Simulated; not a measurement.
# Thickness series of a Mo/GaN/Mo junction, part 2 of 7

Wanted: T(E), the conductance and its decay constant for Mo/GaN/Mo. Both electrodes are Mo bcc(001); the barrier is GaN zinc blende(001) (N and N faces). In the first transport cell, after relaxation, the nearest pair of electrode and barrier is Mo–N at 2.35 Å, along the normal, at the lower face and Mo–N at 2.35 Å, along the normal, at the upper one. All share a net of side 3.217 Å, which strains the lower electrode by +2.1 % and the barrier by +0.0 %, against typed lattice constants near PBE's. The first steps treat the bulk electrodes alone.

PBE DFT, plane waves, PAW files (the session's first sound run).

So far: Set-up; Layer spacing of the electrode.

## 3. Relaxation

System of this step: Mo/GaN/Mo. The cell holds 17 atoms: 8 Mo, 5 N and 4 Ga. Its edges and angles: a = 3.217 Å, b = 3.217 Å, c = 36.610 Å, α = 90.0°, β = 90.0°, γ = 90.0°. Vacuum lies along c.

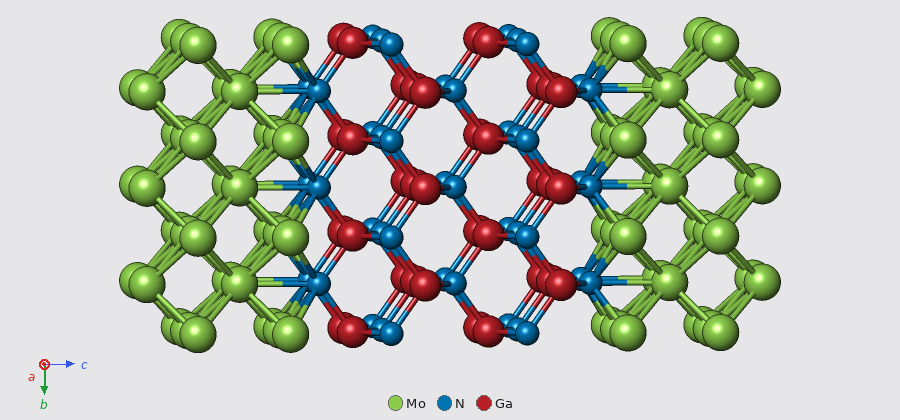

The cell of this step (molybdenum green, nitrogen blue, gallium red). 2×3×1 cells are drawn. Some periodic images of atoms are drawn too.

The starting distances are typed guesses, too rough for a quantity that is exponential in distance. A short slab in vacuum serves: only the barrier and the layers next to it are taken over, and later cells can add or drop layers in the barrier's middle. The dipole correction removes the field that unlike faces would set up across the vacuum.

input.yaml reads:

```yaml
crystal:
  lattice:
    - [3.217, 0.0, 0.0]
    - [0.0, 3.217, 0.0]
    - [0.0, 0.0, 36.6099649578]
  atoms:
    - { symbol: Mo, position: [0.5, 0.5, 0.2185197393] }
    - { symbol: Mo, position: [0.0, 0.0, 0.260900277] }
    - { symbol: Mo, position: [0.5, 0.5, 0.3032808147] }
    - { symbol: Mo, position: [0.0, 0.0, 0.3456613524] }
    - { symbol: "N", position: [0.5, 0.5, 0.3757078166] }
    - { symbol: Ga, position: [0.5, 0.0, 0.4067808624] }
    - { symbol: "N", position: [0.0, 0.0, 0.4378539083] }
    - { symbol: Ga, position: [0.0, 0.5, 0.4689269541] }
    - { symbol: "N", position: [0.5, 0.5, 0.5] }
    - { symbol: Ga, position: [0.5, 0.0, 0.5310730459] }
    - { symbol: "N", position: [0.0, 0.0, 0.5621460917] }
    - { symbol: Ga, position: [0.0, 0.5, 0.5932191376] }
    - { symbol: "N", position: [0.5, 0.5, 0.6242921834] }
    - { symbol: Mo, position: [0.0, 0.0, 0.6543386476] }
    - { symbol: Mo, position: [0.5, 0.5, 0.6967191853] }
    - { symbol: Mo, position: [0.0, 0.0, 0.739099723] }
    - { symbol: Mo, position: [0.5, 0.5, 0.7814802607] }
kpoints:
  mp_grid: { grid: [8, 8, 1] }
scf:
  occupations: { method: fermi_dirac, width: 0.1 }
  max_iter: 150
hamiltonian:
  xc: pbe
efield:
  axis: 3
  dipole_correction: true
relax:
  f_tol: 0.04
  max_steps: 60
output:
  forces: true
```

Command:

```bash
$ dft run input.yaml --threads 8 --pin off --max-ram 24576MiB --backend cpu --events-out ev --progress --plain --runs-dir out
```

Numbers of over 12 decimals in the logs are rounded to 6 here.

Output:

```text
[...]
Crystal: 17 atoms, lattice volume = 378.880 Å³
Basis set: ecut = 420 eV, 7411 PW (Γ), exchange–correlation on 48×48×500 points (8 copies of the dense FFT grid, shifted against one another)
Bands: 114, of which v1, the nominal top of the filled ones, is band 95 counted from 1 (94 counted from 0)
Symmetry: 4 space group operations
k-points: 25 of 64
[...]
SCF iter   1: F=—  HF=-56694.900412 eV  |F-HF|=—  |Δ(HF+E_count)|=         —  Δρ=1.41e-2  dr2=1.40e1  ethr=1.77e-3  p=0.000 e·Å  D=3.34e-14 V/Å  ΔV_dip=-0.00 eV  dr2_dipole=1.26e-7  V_vac-E_F(+/−)=3.69/3.69 eV  ⟨swp⟩=7.3  Hψ=11439  notcnv=0
efield: sawtooth ramp at fractional position 0.9500 (placed from the atoms, in the widest stretch of the axis that holds none; the zero of the levels goes with the place), width 0.1000; the density the first Hamiltonian is built on has a dipole p = 0.000 e·Å; the dipole correction subtracts the counter field D = 3.34e-14 V/Å, which shifts the + side's vacuum level by -0.00 eV against the − side's; the planar-averaged density in the ramp window peaks in size at 1.1e-4 e/Å³
[...]
SCF iter   2: F=—  HF=-56694.732687 eV  |F-HF|=—  |Δ(HF+E_count)|=   1.68e-1  Δρ=4.79e-3  dr2=3.57e-1  ethr=1.77e-3  p=-0.000 e·Å  D=-9.60e-6 V/Å  ΔV_dip=0.00 eV  dr2_dipole=1.59e-6  V_vac-E_F(+/−)=3.82/3.82 eV  ⟨swp⟩=2.0  Hψ=3534  notcnv=0
[...]
SCF iter   7: F=-56694.724743 eV  HF=-56694.724746 eV  |F-HF|=3.21e-6  |Δ(HF+E_count)|=   1.48e-5  Δρ=2.96e-5  dr2=5.59e-6  ethr=2.12e-8  p=-0.000 e·Å  D=-6.27e-7 V/Å  ΔV_dip=0.00 eV  dr2_dipole=2.25e-10  V_vac-E_F(+/−)=3.84/3.84 eV  ⟨swp⟩=3.1  Hψ=10855  notcnv=0
WARN: efield: at this solve's end the planar-averaged density reaches 1.41e-5 e/Å³ inside the ramp window [0.9227, 0.0773] (bound 1e-5 e/Å³); by the running means of the window's planes the mean density over a ramp is at most 1.31e-5 e/Å³, which is held to the bound (the quickstart, § The vacuum guard, A window that rings); the window's nearer edge stands 5.17 Å from this solve's nearest atom along the axis. Its work [...]
SCF 1 converged in 7 iterations: F = -56694.724743 eV  dr2 = 5.59e-6
[...]
relax step   1: F+E_penalty+E_count = -56694.72474296 eV  Δ(F+E_penalty+E_count) = +0.000e0 eV  max|allowed force component| = 1.963e0 eV/Å  Δτ_max = 0.0000 Å  (7 SCF iters, dr2 threshold 4.00e-5 eV, accepted)
[...]
SCF iter   1: F=—  HF=-56695.608710 eV  |F-HF|=—  |Δ(HF+E_count)|=         —  Δρ=1.35e-2  dr2=1.68e0  ethr=7.95e-4  p=-0.000 e·Å  D=-6.27e-7 V/Å  ΔV_dip=0.00 eV  dr2_dipole=2.51e-10  V_vac-E_F(+/−)=3.91/3.91 eV  ⟨swp⟩=1.3  Hψ=9673  notcnv=0
efield: sawtooth ramp at fractional position 0.9500 (handed on by an earlier solve), width 0.1000; the density the first Hamiltonian is built on has a dipole p = -0.000 e·Å; the dipole correction subtracts the counter field D = -6.27e-7 V/Å, which shifts the + side's vacuum level by +0.00 eV against the − side's; the planar-averaged density in the ramp window peaks in size at 1.1e-5 e/Å³
eigensolver tolerance schedule calibrated: the retry pair's looser diagonalisation under-reported the residual by θ = 0.11 (0.18/decade); ethr = c·dr2/N_el runs at the constant in force after the calibration composes with the one it found (an armed cap, an earlier calibration), c = 3.1e-2
[...]
SCF iter   2: F=—  HF=-56695.551666 eV  |F-HF|=—  |Δ(HF+E_count)|=   5.70e-2  Δρ=5.59e-3  dr2=3.24e-1  ethr=2.76e-4  p=0.000 e·Å  D=4.21e-7 V/Å  ΔV_dip=-0.00 eV  dr2_dipole=1.03e-10  V_vac-E_F(+/−)=3.83/3.83 eV  ⟨swp⟩=3.3  Hψ=5489  notcnv=0
[...]
SCF iter   7: F=-56695.522277 eV  HF=-56695.522276 eV  |F-HF|=5.14e-7  |Δ(HF+E_count)|=   1.45e-6  Δρ=3.09e-5  dr2=4.84e-6  ethr=1.64e-8  p=0.000 e·Å  D=4.80e-8 V/Å  ΔV_dip=-0.00 eV  dr2_dipole=1.02e-11  V_vac-E_F(+/−)=3.88/3.88 eV  ⟨swp⟩=3.0  Hψ=11350  notcnv=0
SCF 2 converged in 7 iterations: F = -56695.522277 eV  dr2 = 4.84e-6
[...]
relax step   2: F+E_penalty+E_count = -56695.52227662 eV  Δ(F+E_penalty+E_count) = -7.975e-1 eV  max|allowed force component| = 1.051e0 eV/Å  Δτ_max = 0.1949 Å  (7 SCF iters, dr2 threshold 1.00e-4 eV, accepted)
SCF iter   1: F=—  HF=-56696.120107 eV  |F-HF|=—  |Δ(HF+E_count)|=         —  Δρ=2.45e-2  dr2=2.17e1  ethr=3.10e-3  p=0.000 e·Å  D=4.80e-8 V/Å  ΔV_dip=-0.00 eV  dr2_dipole=5.33e-11  V_vac-E_F(+/−)=3.90/3.90 eV  ⟨swp⟩=5.2  Hψ=6411  notcnv=0
[...]
SCF iter   7: F=-56695.703866 eV  HF=-56695.703876 eV  |F-HF|=9.82e-6  |Δ(HF+E_count)|=   2.24e-5  Δρ=5.93e-5  dr2=2.08e-5  ethr=3.66e-8  p=-0.000 e·Å  D=-1.36e-8 V/Å  ΔV_dip=0.00 eV  dr2_dipole=7.54e-12  V_vac-E_F(+/−)=3.86/3.86 eV  ⟨swp⟩=3.1  Hψ=11557  notcnv=0
SCF 3 converged in 7 iterations: F = -56695.703866 eV  dr2 = 2.08e-5
relax step   3: F+E_penalty+E_count = -56695.70386599 eV  Δ(F+E_penalty+E_count) = -1.816e-1 eV  max|allowed force component| = 3.272e-1 eV/Å  Δτ_max = 0.1535 Å  (7 SCF iters, dr2 threshold 6.91e-5 eV, accepted)
[...]
relax step   4: F+E_penalty+E_count = -56695.73798560 eV  Δ(F+E_penalty+E_count) = -3.412e-2 eV  max|allowed force component| = 1.469e-1 eV/Å  Δτ_max = 0.0790 Å  (7 SCF iters, dr2 threshold 1.04e-5 eV, accepted)
[...]
relax step   5: F+E_penalty+E_count = -56695.74122818 eV  Δ(F+E_penalty+E_count) = -3.243e-3 eV  max|allowed force component| = 7.752e-2 eV/Å  Δτ_max = 0.0175 Å  (6 SCF iters, dr2 threshold 2.09e-6 eV, accepted)
SCF iter   1: F=—  HF=-56695.744191 eV  |F-HF|=—  |Δ(HF+E_count)|=         —  Δρ=1.25e-3  dr2=5.49e-2  ethr=4.10e-4  p=-0.000 e·Å  D=-2.87e-9 V/Å  ΔV_dip=0.00 eV  dr2_dipole=1.69e-11  V_vac-E_F(+/−)=3.85/3.85 eV  ⟨swp⟩=2.1  Hψ=3943  notcnv=0
[...]
SCF iter   7: F=-56695.743189 eV  HF=-56695.743189 eV  |F-HF|=2.07e-8  |Δ(HF+E_count)|=   8.37e-9  Δρ=1.59e-6  dr2=1.63e-8  ethr=5.29e-11  p=-0.000 e·Å  D=-4.83e-9 V/Å  ΔV_dip=0.00 eV  dr2_dipole=1.07e-12  V_vac-E_F(+/−)=3.86/3.86 eV  ⟨swp⟩=4.1  Hψ=9001  notcnv=0
SCF 6 converged in 7 iterations: F = -56695.743189 eV  dr2 = 1.63e-8
relax step   6: F+E_penalty+E_count = -56695.74318873 eV  Δ(F+E_penalty+E_count) = -1.961e-3 eV  max|allowed force component| = 3.250e-2 eV/Å  Δτ_max = 0.0146 Å  (7 SCF iters, accepted)
SCF converged after 7 iterations
Free energy (F): -56695.743189 eV
[...]
Internal energy: -56695.413802 eV  (E = F + TS)
E sigma→0 (E₀):  -56695.578495 eV
Entropy (-TS):   -0.329387 eV (-19.376 meV/atom)
Fermi energy:    8.488436 eV
Dipole field:    D = 0.000001 V/Å  (p = 0.000002 e·Å, saw-weighted, corrected)
Work function:   Φ+ = 3.8617 eV   Φ− = 3.8618 eV
Levels:          The Fermi level and band energies are counted from a zero that moves with the ramp; work functions are not
[...]
--- Forces (eV/Å), atoms counted from 1 ---
  atom   1  Mo     0.00000000     0.00000000     0.00459109
  atom   2  Mo    -0.00000000     0.00000000    -0.01488455
  atom   3  Mo    -0.00000000     0.00000000    -0.00381223
  atom   4  Mo     0.00000000     0.00000000     0.03250047
  atom   5  N     -0.00000000     0.00000000    -0.01506940
  atom   6  Ga    -0.00000000     0.00000000    -0.00698000
  atom   7  N      0.00000000     0.00000000     0.00914486
  atom   8  Ga     0.00000000     0.00000000     0.00735958
  atom   9  N     -0.00000000     0.00000000    -0.00000086
  atom  10  Ga    -0.00000000     0.00000000    -0.00736073
  atom  11  N     -0.00000000     0.00000000    -0.00914565
  atom  12  Ga     0.00000000     0.00000000     0.00697859
  atom  13  N      0.00000000     0.00000000     0.01506773
  atom  14  Mo    -0.00000000     0.00000000    -0.03250427
  atom  15  Mo     0.00000000     0.00000000     0.00381053
  atom  16  Mo     0.00000000     0.00000000     0.01489078
  atom  17  Mo    -0.00000000     0.00000000    -0.00458602
  max |Σ_I F_I| component: 7.42e-8 eV/Å
--- Relaxed structure (6 steps of the walk, 6 accepted, 0 SCFs on fresh bases) ---
  F+E_penalty+E_count = -56695.74318873 eV   max|allowed force component| = 3.250e-2 eV/Å
  atoms:
    - { symbol: Mo, position: [0.500000, 0.500000, 0.225053] }
    - { symbol: Mo, position: [-2.368825514392689e-19, 0.0, 0.260775] }
    - { symbol: Mo, position: [0.500000, 0.500000, 0.305734] }
    - { symbol: Mo, position: [-4.585480272393805e-18, 0.0, 0.343242] }
    - { symbol: N, position: [0.500000, 0.500000, 0.369994] }
    - { symbol: Ga, position: [0.500000, 0.0, 0.405635] }
    - { symbol: N, position: [-4.2109259224547756e-19, 0.0, 0.437632] }
    - { symbol: Ga, position: [0, 0.500000, 0.468950] }
    - { symbol: N, position: [0.500000, 0.500000, 0.500000] }
    - { symbol: Ga, position: [0.500000, 0.0, 0.531050] }
    - { symbol: N, position: [4.211322035531558e-19, 0.0, 0.562368] }
    - { symbol: Ga, position: [2.1708459142280924e-18, 0.500000, 0.594365] }
    - { symbol: N, position: [0.500000, 0.500000, 0.630006] }
    - { symbol: Mo, position: [4.5854798928208774e-18, 0.0, 0.656758] }
    - { symbol: Mo, position: [0.500000, 0.500000, 0.694266] }
    - { symbol: Mo, position: [2.3681466706684656e-19, 0.0, 0.739225] }
    - { symbol: Mo, position: [0.500000, 0.500000, 0.774947] }
```

Run time: 67 s. Hardware: 8 threads of Arm Neoverse V2, shared host; peak memory 2.2 GiB.

This run has no spin polarisation although its electron count is odd.

Relaxation path:

| step | energy less that of the first step (eV) | largest force component (eV/Å) |
| --- | --- | --- |
| 1 | 0.0000 | 1.9633 |
| 2 | -0.7975 | 1.0515 |
| 3 | -0.9791 | 0.3272 |
| 4 | -1.0132 | 0.1469 |
| 5 | -1.0165 | 0.0775 |
| 6 | -1.0184 | 0.0325 |

The run keeps the 4 symmetry operations that it works with, so distortions that break them were not tested.

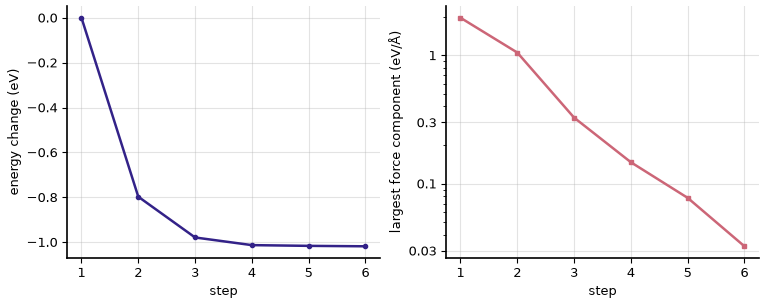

Energy and largest force along the relaxation.

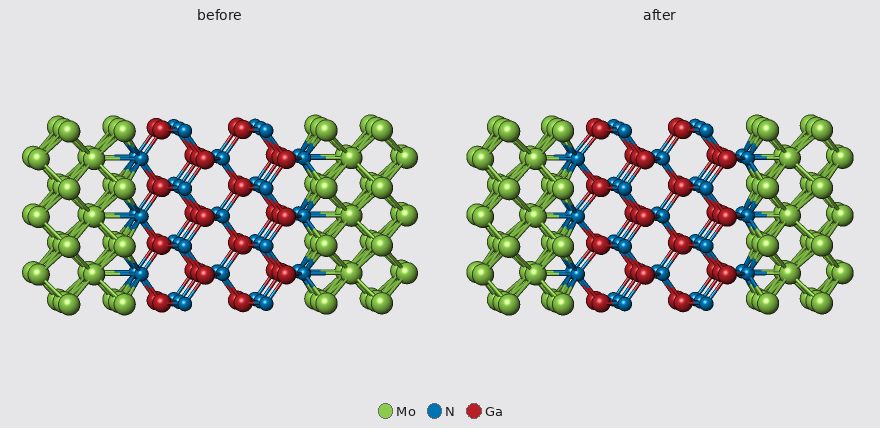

Before and after, at one scale.

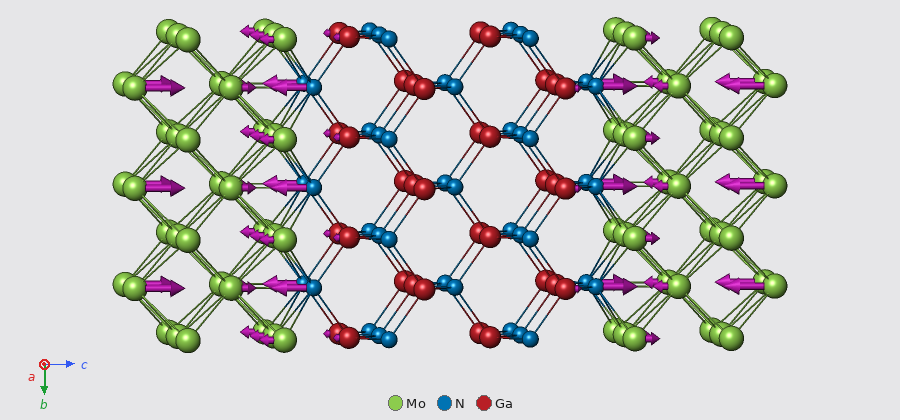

Displacements in the relaxation, exaggerated; the longest in the cell stands for 0.24 Å. 2×3×1 cells are drawn. Some periodic images of atoms are drawn too.

The atoms that moved most (Å):

```
atom     dx     dy      dz  length
Mo17  0.000  0.000  -0.239   0.239
 Mo1  0.000  0.000   0.239   0.239
 N13  0.000  0.000   0.209   0.209
  N5  0.000  0.000  -0.209   0.209
Mo15  0.000  0.000  -0.090   0.090
 Mo3  0.000  0.000   0.090   0.090
 Mo4  0.000  0.000  -0.089   0.089
Mo14  0.000  0.000   0.089   0.089
```

This step gave:

```yaml
free_energy: -56695.7432 eV
fermi_energy: 8.488 eV
```

The largest force component on a free atom ends at 0.033 eV/Å. At one or more of this run's solves the program warned of density in the dipole ramp over its bound, where dipole, forces and levels can be off.

[end of part 2 of 7]

[Logs are printed without paths, hosts, clocks, repeated set-up lines and the standing remarks that a program may print on its own settings, such as how far it seeks lower states.]

[Hosts, paths, dates, database ids (printed as entryN), source tags and the programs' standing remarks are cut or masked in the printed files.]
